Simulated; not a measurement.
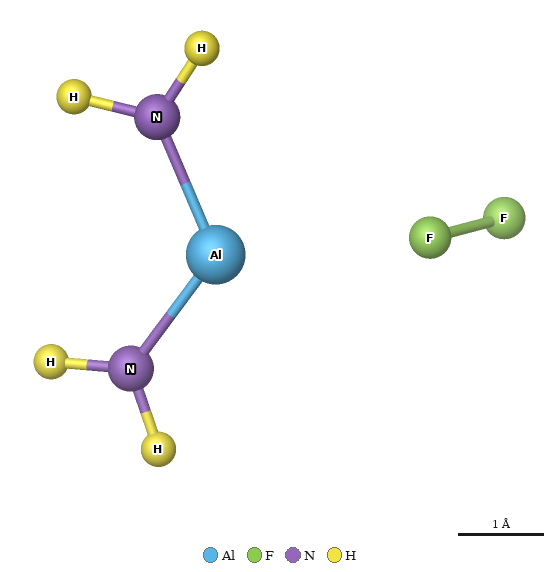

AlN₂H₄F₂ (multiplicity 2), before the relaxation. The picture is a ball-and-stick view, seen at a tilt.

The run was meant to prepare an end point of a later path (reaction) calculation, from a guessed geometry; whether the relaxed structure still is that end point isn't judged here.

Level of theory: UKS B3LYP-D4/def2-SVP.

The input:
```yaml
crystal:
  periodic: [false, false, false]
  atoms:
    - { symbol: Al, position_ang: [0.007856, -0.54637, -0.402628] }
    - { symbol: F, position_ang: [-0.007804, -0.432337, 2.480106] }
    - { symbol: "N", position_ang: [1.551483, -0.0209, -1.122479] }
    - { symbol: H, position_ang: [2.463008, -0.365127, -0.836123] }
    - { symbol: H, position_ang: [1.663103, 0.725046, -1.804548] }
    - { symbol: "N", position_ang: [-1.542912, 0.07434, -1.024626] }
    - { symbol: H, position_ang: [-2.450365, -0.159576, -0.633548] }
    - { symbol: H, position_ang: [-1.662183, 0.649665, -1.856632] }
    - { symbol: F, position_ang: [-0.022185, 0.07526, 3.700478] }
magnetization:
  spin_polarized: true
  initial_magnetization: 1
basis:
  gaussian: { orbitals: def2-SVP }
hamiltonian:
  xc: b3lyp
  dispersion: d4
relax:
  f_tol: 0.03
  max_steps: 50
```

Run as
```bash
dft run input.yaml --threads 4 --pin off --max-ram 5120MiB --backend cpu --events-out ev --progress --plain --runs-dir out
```

Question: Predict the outcome.

Answer: Over 28 geometry steps the energy falls by 9.044 eV. Largest force component: 5.2 eV/Å at the start, 0.0046 eV/Å at the end. The atom that moves furthest after the best rigid fit is F9 (2.03 Å). Largest moves by element: F 2.03 Å, H 1.47 Å, Al 1.21 Å, N 0.65 Å. Some distances before and after: Al1–F9 4.150 → 1.671 Å, F2–F9 1.322 → 2.887 Å, Al1–F2 2.885 → 1.671 Å, Al1–N3 1.782 → 1.872 Å. New bonds form, among them: Al1–F2 (2.89 → 1.67 Å), Al1–F9 (4.15 → 1.67 Å). Bonds break, among them: F2–F9 (1.32 → 2.89 Å). Bond angles that change, for instance: N3–Al1–N6 120.7° → 87.8°, Al1–N3–H5 125.6° → 123.2°. Cost: 63 s on 4 threads of Arm Neoverse V1, with other jobs on the host, peak memory 0.27 GiB.

Step by step:

```csv
step,"E − E(0), eV","largest force component, eV/Å"
0,0.0000,5.2367
1,-0.5184,5.6011
2,-1.9903,7.0744
3,-3.7096,5.0679
4,-4.8186,2.3138
5,-5.1460,1.7885
6,-5.2516,0.4907
7,-5.2960,0.3104
8,-5.3324,0.1590
9,-5.3736,0.1881
10,-5.4232,0.2497
11,-5.4867,0.3353
12,-5.5767,0.4922
13,-5.7494,0.8749
14,-6.2836,2.8844
15,-7.3101,4.0323
16,-7.7552,3.4865
17,-8.1287,1.0903
18,-8.2457,0.3468
19,-8.3744,0.5831
20,-8.4978,1.0870
21,-8.6328,0.9243
22,-8.7728,0.6653
23,-8.8831,0.8721
24,-8.9643,0.6786
25,-9.0168,0.6396
26,-9.0425,0.0885
27,-9.0428,0.0562
28,-9.0437,0.0046
```

Final geometry:

```xyz
9

Al    0.0092   -0.2092    0.7601
F     0.0952   -1.8015    1.2589
N     1.2931    0.1584   -0.5515
H     1.5767   -0.5209   -1.2581
H     1.4931    1.0999   -0.8899
N    -1.3000    0.0181   -0.5583
H    -1.6001    0.9330   -0.8960
H    -1.5058   -0.6866   -1.2669
F    -0.0614    1.0089    1.9016
```

The end point in the same view:

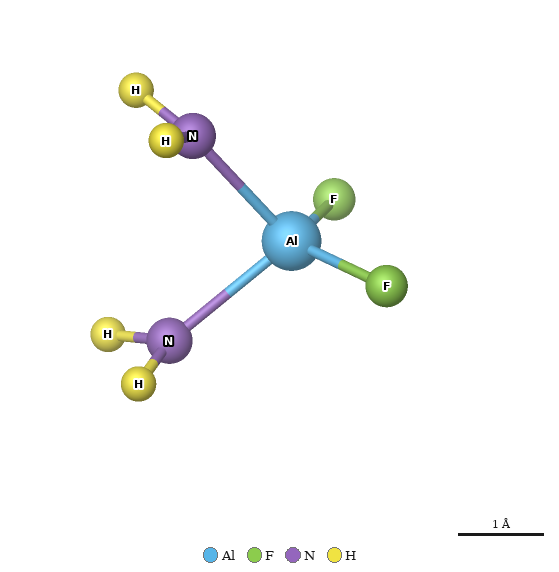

Limits of the set-up: the start holds two separate molecules, 2.9 Å apart at their closest, whose relative position is a soft coordinate.
